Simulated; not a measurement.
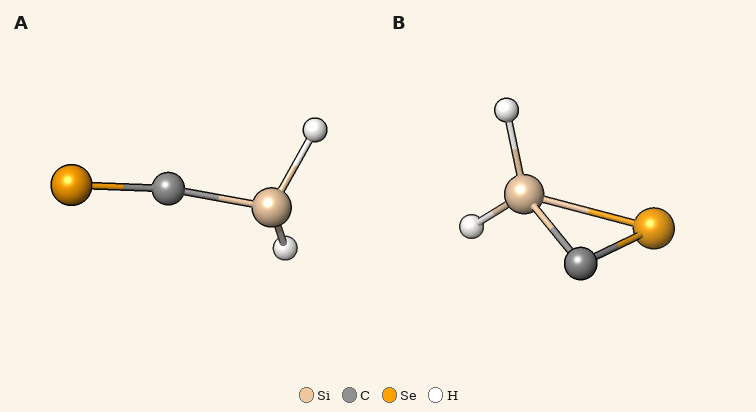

2 stationary structures of one formula. Geometries: PBE0-D4/def2-TZVP. Electronic energies: RHF-CCSD(T) (frozen core)/def2-TZVPP, without zero-point energy. No frequency run is at hand to confirm each as a minimum.

### Rank them by energy, lowest first.

A is lowest; B lies 0.438 eV above it (Cs).

Give E(B) − E(A) in eV at these levels too: r2SCAN-D4/def2-TZVPP; PBE-D4/def2-TZVPP; RHF-CCSD(T) (frozen core)/def2-TZVPP; PBE0-D4/def2-TZVP; PBE0-D4/def2-TZVPP; B3LYP-D4/def2-TZVPP; ωB97M-V/def2-TZVPP.

```csv
level,E(B) − E(A) (eV)
r2SCAN-D4/def2-TZVPP,+0.519
PBE-D4/def2-TZVPP,+0.568
RHF-CCSD(T) (frozen core)/def2-TZVPP,+0.438
PBE0-D4/def2-TZVP,+0.377
PBE0-D4/def2-TZVPP,+0.378
B3LYP-D4/def2-TZVPP,+0.588
ωB97M-V/def2-TZVPP,+0.255
```

Cost: 14 timed runs behind this (inputs of 5 atoms) took 0.65 to 8.5 s of wall time each (median 1.4 s), on 2 threads of AMD EPYC 9R45. The hosts were shared, and the program was a development build.
